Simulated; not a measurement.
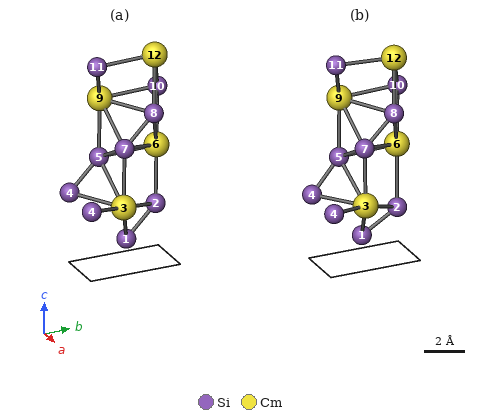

The structure of a slab of composition CmSi$_{2}$ (cut from the P6/mmm phase) before (left) and after (right) a relaxation, at one scale.

A ball-and-stick model of the cell of the calculation, outlined in the plane, without the vacuum, seen slightly off an axis.

The slab is the (1 0 1) face of CmSi2.

Computed with an electronic-structure code, DFT PBE, scalar-relativistic, plane waves, PAW.

The input:
```yaml
crystal:
  lattice:
    - [4.0593010146, 0.0, 0.0]
    - [-2.0296505073, 5.322998663, 0.0]
    - [0.0, 0.0, 25.1189253753]
  atoms:
    - { symbol: Si, position: [0.2863471043, 0.5726942087, 0.2985796521] }
    - { symbol: Si, position: [0.4317355217, 0.8634710435, 0.3686389036] }
    - { symbol: Cm, position: [0.7180826261, 0.4361652522, 0.3861537164], spin: 7.07 }
    - { symbol: Si, position: [0.0044297304, 0.0088594609, 0.4036685293] }
    - { symbol: Si, position: [0.1498181478, 0.2996362956, 0.4737277807] }
    - { symbol: Cm, position: [0.4361652522, 0.8723305043, 0.4912425936], spin: 7.07 }
    - { symbol: Si, position: [0.7225123565, 0.445024713, 0.5087574064] }
    - { symbol: Si, position: [0.8679007739, 0.7358015478, 0.5788166579] }
    - { symbol: Cm, position: [0.1542478783, 0.3084957565, 0.5963314707], spin: 7.07 }
    - { symbol: Si, position: [0.4405949826, 0.8811899652, 0.6138462836] }
    - { symbol: Si, position: [0.5859834, 0.1719668, 0.683905535] }
    - { symbol: Cm, position: [0.8723305043, 0.7446610087, 0.7014203479], spin: 7.07 }
basis:
  ecutwfc: 420
kpoints:
  mp_grid: { grid: [9, 7, 1] }
hamiltonian:
  xc: pbe
scf:
  occupations: { method: gaussian, width: 0.1 }
  lower_state_search: "off"
output:
  forces: true
  eigenvalues: true
  populations: true
magnetization:
  spin_polarized: true
relax:
  adjacent_minimum: "off"
  f_tol: 0.02
  max_steps: 60
efield:
  axis: 3
  dipole_correction: true
  ramp_width: 0.04
checkpoint:
  read: start.run
  write: ck
  compress: false
  write_wavefunctions: false
  write_every: 100000
```

Command:
```bash
dft run input.yaml --threads 4 --pin off --max-ram 7168MiB --backend cpu --events-out ev --progress --plain --runs-dir out
```

What changed between the two?

The atom that moves furthest relative to the structure's centre is Si1 (0.31 Å at 50° to the normal (+c side)). By element the largest moves are Si 0.31 Å, Cm 0.17 Å. The lattice vectors keep their values. Among the contacts that change: Si2–Cm6 3.080 → 3.322 Å, Si1–Cm3 3.080 → 2.935 Å, Si4–Cm6 3.080 → 3.214 Å, Si10–Cm12 3.080 → 2.947 Å. Among the angles between lasting bonds that change: Si10–Si11–Cm12 139.5° → 132.5°, Si8–Cm12–Si11 80.9° → 86.8°, Si10–Cm12–Si11 97.6° → 102.8°. The energy falls by 0.267 eV per cell of the calculation in 4 geometry steps. Largest force component: 1 eV/Å at the start, 0.019 eV/Å at the end. The run may lie on a higher electronic state than the lowest, so the end point isn't shown to be the ground-state structure. The run took 15 min on 4 threads of Arm Neoverse N1, on a shared host, peak memory 2.8 GiB.
